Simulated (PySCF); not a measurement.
**triplet C4H6: levels of theory compared**

Wanted: a comparison of 6 runs (U-wB97X/def2-SVP, UB3LYP/def2-SVP, UBHLYP/def2-SVP, UBLYP/def2-SVP, UPBE/def2-SVP, UPBE0/def2-SVP) of triplet C4H6. The job is set up through a Python script.

The calculation is run with PySCF 2.14.0.

### 1 The structure to begin with

C4H6: 10 atoms, total charge 0, spin state triplet. As SMILES of the parent species, `C1=CCC1`. Geometry: relaxed at PBE0-D4/def2-TZVP. That shape belongs to the parent species and isn't relaxed for this state.

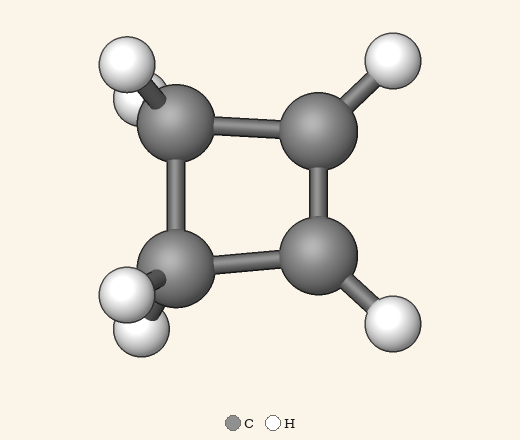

The structure, seen from a chosen angle (carbon grey, hydrogen white).

### 2 The energy at U-wB97X/def2-SVP (run 1)

input.py

```python
from pyscf import gto, dft

mol = gto.M(
    atom='''
C     -0.623610     1.909568    -0.730190
C     -2.069250     0.230169     0.471676
C      0.029669    -1.670896     0.784425
C      1.718328     0.291018    -0.619641
H     -0.975855     3.769626    -1.513482
H     -4.039290     0.210704     1.033680
H     -0.224499    -3.464624    -0.209193
H      0.599988    -2.070951     2.729898
H      3.283021     1.046152     0.498888
H      2.458534    -0.347710    -2.440203
''',
    max_memory=1860,
    spin=2,
    basis='def2-svp',
    verbose=3,
    unit='bohr',
)

mf = dft.UKS(mol)
mf.xc = 'wb97x'
mf.grids.level = 5
mf.conv_tol = 1e-10
mf.kernel()
if not mf.converged:
    mf = mf.newton().run(mf.mo_coeff, mf.mo_occ)

e_tot = mf.e_tot
print('Final energy', e_tot)
```

The run is started by

```sh
$ OMP_NUM_THREADS=1 python input.py
```

Log:

```text
WARN: HOMO -0.00800604696289575 >= LUMO -0.282509557053335

converged SCF energy = -155.657679821341  <S^2> = 2.008262  2S+1 = 3.0055029
Final energy -155.65767982134105
```

Wall time 43 s (1 thread of Arm Neoverse V1, shared host); peak memory 0.45 GiB.

### 3 The energy at UB3LYP/def2-SVP (run 2)

run.py

```python
from pyscf import gto, dft

mol = gto.Mole()
mol.atom = [
    ('C', (-0.330000, 1.010500, -0.386400)),
    ('C', (-1.095000, 0.121800, 0.249600)),
    ('C', (0.015700, -0.884200, 0.415100)),
    ('C', (0.909300, 0.154000, -0.327900)),
    ('H', (-0.516400, 1.994800, -0.800900)),
    ('H', (-2.137500, 0.111500, 0.547000)),
    ('H', (-0.118800, -1.833400, -0.110700)),
    ('H', (0.317500, -1.095900, 1.444600)),
    ('H', (1.737300, 0.553600, 0.264000)),
    ('H', (1.301000, -0.184000, -1.291300)),
]
mol.max_memory = 1860
mol.verbose = 3
mol.basis = 'def2-svp'
mol.spin = 2
mol.charge = 0
mol.build()

ks = dft.UKS(mol, xc='b3lyp')
ks.conv_tol = 1e-10
ks.grids.level = 5
ks.kernel()
if not ks.converged:
    ks = ks.newton().run(ks.mo_coeff, ks.mo_occ)

e_tot = ks.e_tot
print('Final energy', e_tot)
```

The run is started by

```sh
$ OMP_NUM_THREADS=1 python run.py
```

Log:

```text
WARN: HOMO -0.0693418492526248 >= LUMO -0.301452413009189

WARN: HOMO -0.0295298216836413 >= LUMO -0.0931749523566068

WARN: HOMO -0.0877278836340758 >= LUMO -0.149274710397042

WARN: HOMO -0.0916163449241973 >= LUMO -0.145759516812374

WARN: HOMO -0.0913193213427195 >= LUMO -0.144099975908528

WARN: HOMO -0.0917344773638664 >= LUMO -0.144231131763692

WARN: HOMO -0.0916042163587898 >= LUMO -0.144056397978831

WARN: HOMO -0.0916182437668853 >= LUMO -0.144076398224976

WARN: HOMO -0.091614555309202 >= LUMO -0.144076005907724

WARN: HOMO -0.0916143624197536 >= LUMO -0.144076122703358

WARN: HOMO -0.0916142966274496 >= LUMO -0.144075941943954

converged SCF energy = -155.699627958984  <S^2> = 2.0068989  2S+1 = 3.0045958
Final energy -155.6996279589837
```

Run time: 33 s. Hardware: 1 thread of Arm Neoverse V1, shared host; peak memory 0.45 GiB.

Run 3 isn't shown in full; the table further down has it.

### 4 The energy at UBLYP/def2-SVP (run 4)

job.py

```python
from pyscf import gto, dft

molecule = gto.M(
    atom='''
C   -0.330000   1.010500  -0.386400
C   -1.095000   0.121800   0.249600
C    0.015700  -0.884200   0.415100
C    0.909300   0.154000  -0.327900
H   -0.516400   1.994800  -0.800900
H   -2.137500   0.111500   0.547000
H   -0.118800  -1.833400  -0.110700
H    0.317500  -1.095900   1.444600
H    1.737300   0.553600   0.264000
H    1.301000  -0.184000  -1.291300
''',
    basis='def2-svp',
    verbose=3,
    spin=2,
    max_memory=1860,
)

calc0 = dft.UKS(molecule)
calc0.xc = 'blyp'
calc0.conv_tol = 1e-10
calc0.grids.level = 5
calc0.kernel()
if not calc0.converged:
    calc0 = calc0.newton().run(calc0.mo_coeff, calc0.mo_occ)

e_tot = calc0.e_tot
print('Final energy', e_tot)
```

The run is started by

```sh
$ OMP_NUM_THREADS=1 python job.py
```

Log:

```text
WARN: HOMO -0.086352386467357 >= LUMO -0.297804496788478

WARN: HOMO 0.0353531041780317 >= LUMO -0.0947285833107374

WARN: HOMO -0.0437327006824515 >= LUMO -0.175673896578839

WARN: HOMO -0.0469100353210603 >= LUMO -0.174685865283838

WARN: HOMO -0.0470412253859345 >= LUMO -0.173533134571577

WARN: HOMO -0.0469748652369146 >= LUMO -0.173299808198321

WARN: HOMO -0.0471082854699776 >= LUMO -0.173399123004967

WARN: HOMO -0.0470810284072263 >= LUMO -0.173373988170882

WARN: HOMO -0.0470789464807027 >= LUMO -0.173374627886414

WARN: HOMO -0.0470795525475016 >= LUMO -0.173374810525478

WARN: HOMO -0.0470796734121524 >= LUMO -0.173375003432526

converged SCF energy = -155.601662732046  <S^2> = 2.0054164  2S+1 = 3.0036087
Final energy -155.60166273204638
```

It took 32 s on 1 thread of Arm Neoverse V1, shared host; peak memory 0.45 GiB.

Run 5 isn't shown in full; the table further down has it.

### 5 The energy at UPBE0/def2-SVP (run 6)

calc.py

```python
from pyscf import gto, dft

system = gto.M(
    atom='''
C     -0.623610     1.909568    -0.730190
C     -2.069250     0.230169     0.471676
C      0.029669    -1.670896     0.784425
C      1.718328     0.291018    -0.619641
H     -0.975855     3.769626    -1.513482
H     -4.039290     0.210704     1.033680
H     -0.224499    -3.464624    -0.209193
H      0.599988    -2.070951     2.729898
H      3.283021     1.046152     0.498888
H      2.458534    -0.347710    -2.440203
''',
    basis='def2-svp',
    max_memory=1860,
    verbose=4,
    unit='bohr',
    spin=2,
)

myscf = dft.UKS(system, xc='pbe0')
myscf.grids.level = 5
myscf.conv_tol = 1e-10
myscf.kernel()
if not myscf.converged:
    myscf = myscf.newton().run(myscf.mo_coeff, myscf.mo_occ)

e_final = myscf.e_tot
print(f'total energy: {e_final:.8f} hartree')
```

The run is started by

```sh
$ OMP_NUM_THREADS=1 python calc.py
```

Log:

```text
PySCF version 2.14.0

[... 64 lines left out ...]
[... the frontier-level lines of each cycle are left out ...]
[... 11 lines left out ...]
[... 11 lines left out ...]
[... 11 lines left out ...]
[... 1 line left out ...]
cycle= 8 E= -155.513424718507  delta_E= -3.19e-08  |g|= 2.82e-05  |ddm|= 0.000407


cycle= 9 E= -155.513424719275  delta_E= -7.68e-10  |g|= 6.74e-06  |ddm|= 7.98e-05


cycle= 10 E= -155.513424719327  delta_E= -5.2e-11  |g|= 1.78e-06  |ddm|= 1.6e-05


Extra cycle  E= -155.513424719328  delta_E= -1.65e-12  |g|= 7.81e-07  |ddm|= 3.6e-06
converged SCF energy = -155.513424719328  <S^2> = 2.0086347  2S+1 = 3.0057509
total energy: -155.51342472 hartree
```

Wall time 32 s (1 thread of Arm Neoverse V1, shared host); peak memory 0.45 GiB.

### 6 Overview of the runs

```tsv
run	level	energy (Eh)	dipole moment (D)	HOMO energy (eV)	⟨S²⟩	wall time
1	U-wB97X/def2-SVP	-155.657680	0.40	-5.06	2.008	43 s
2	UB3LYP/def2-SVP	-155.699628	0.41	-2.49	2.007	33 s
3	UBHLYP/def2-SVP	-155.602618	0.32	-3.94	2.010	35 s
4	UBLYP/def2-SVP	-155.601663	0.48	-1.28	2.005	32 s
5	UPBE/def2-SVP	-155.480737	0.50	-1.51	2.006	32 s
6	UPBE0/def2-SVP	-155.513425	0.41	-2.84	2.009	32 s
```

### 7 Summary of results

| quantity | value |
| --- | --- |
| run 6: total energy | -155.51342 Eh |
| run 6: dipole moment | 0.41 D |
| run 6: HOMO energy (highest over α and β) | -2.84 eV |
| run 6: ⟨S²⟩ | 2.009 |

What this shows: The dipole moment (its size) runs from 0.32 D (UBHLYP/def2-SVP) to 0.50 D (UPBE/def2-SVP). Totals of different functionals can't be ranked against each other. All runs together took 3.4 min, the longest 43 s.
